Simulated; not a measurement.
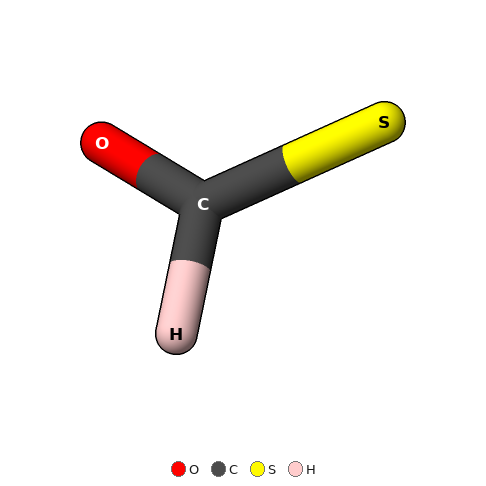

Starting geometry of the run.

Input file:

```yaml
crystal:
  periodic: [false, false, false]
  atoms:
    - {symbol: O, position_ang: [-0.898920, 0.469160, 0.844160]}
    - {symbol: C, position_ang: [-0.089520, 0.081680, 0.012460]}
    - {symbol: S, position_ang: [1.071890, -1.121870, 0.144130]}
    - {symbol: H, position_ang: [-0.083450, 0.571020, -1.000750]}
basis:
  gaussian: {orbitals: def2-TZVPD}
total_charge: -1
hamiltonian: {xc: pbe0, dispersion: d4}
relax: {f_tol: 0.005, max_steps: 200}
```

It was started with:

```sh
dft run in.yaml --threads 2 --pin off --events-out ev --progress --plain --max-ram 4352MiB
```

Result (its end):

```
mean field -13931.44817832 eV, -511.9712774786 hartree, gradient 1.2e-5 eV, S^2 0.000000; 1 other end points of the search recorded, 0 dependent functions left out
the calculation of the forces begins
reference -13931.44821338 eV, -511.9712787668 hartree; 16, 16 occupied and 116, 116 virtual orbitals, 724 factors
Total energy: -13931.50877352 eV, -511.9735043109 hartree
Atom 0 at    -0.906067     0.478880     0.836921 Å, force    -0.000868     0.001040     0.000419 eV/Å
Atom 1 at    -0.091358     0.085173     0.009279 Å, force    -0.000567    -0.000776     0.000623 eV/Å
Atom 2 at     1.092048    -1.143875     0.146647 Å, force     0.000928    -0.000324    -0.000642 eV/Å
Atom 3 at    -0.094623     0.579813    -0.992848 Å, force     0.000508     0.000060    -0.000400 eV/Å
Dipole moment:    -0.063893     0.177372    -0.233768 e Å
```

Time and hardware: the PBE0-D4/def2-TZVPD relaxation behind this (4 atoms in its input) took 12 s of wall time on 2 threads of Arm Neoverse V2. The host was shared, so the time is rough. The program was a development build.
